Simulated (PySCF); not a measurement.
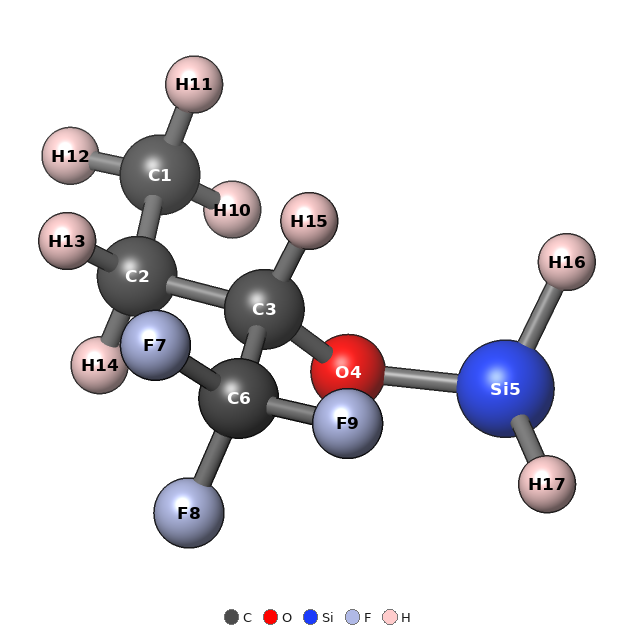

State: neutral, doublet. Computed geometry: GFN2-xTB optimisation. No frequency run is at hand to confirm it as a minimum. Computed with UKS B3LYP, pcH-1 on C F H O Si, non-relativistic (PySCF 2.14.0). Fermi-contact and spin-dipolar terms alone, no spin-orbit part.

> Which nucleus has the largest dipolar (anisotropic) hyperfine coupling?

29Si at Si5: principal values −169.9, 84.4, 85.5 MHz.

List the isotropic and dipolar parts for the nuclei with the largest dipolar parts, one of each equivalent set.

| atom | isotope | a_iso (MHz) | dipolar part (MHz) |
| --- | --- | --- | --- |
| Si5 | 29Si | −593.6 | −169.9, 84.4, 85.5 |
| F9 | 19F | 36.2 | −6.4, −5.8, 12.2 |
| H16 | 1H | 58.8 | −9.7, 0.8, 8.8 |
| H17 | 1H | 91.2 | −9.6, 1.5, 8.1 |
| O4 | 17O | −81.0 | −9.3, 4.1, 5.2 |
| F7 | 19F | 10.8 | −3.6, −3.5, 7.1 |
| C3 | 13C | 31.7 | −3.0, −2.8, 5.8 |
| H15 | 1H | −2.1 | −2.8, −1.0, 3.8 |

The geometry is semi-empirical. Around Si such bond lengths and angles can be off by a tenth of an ångström or more and by several degrees, and values that hang on the shape move with them.

Run time: the PySCF run behind this (17 atoms in its input) needed 2.2 min of wall time on one thread of Arm Neoverse V1, with a peak memory of 1.1 GiB. The host was shared with other jobs, which can slow a run.
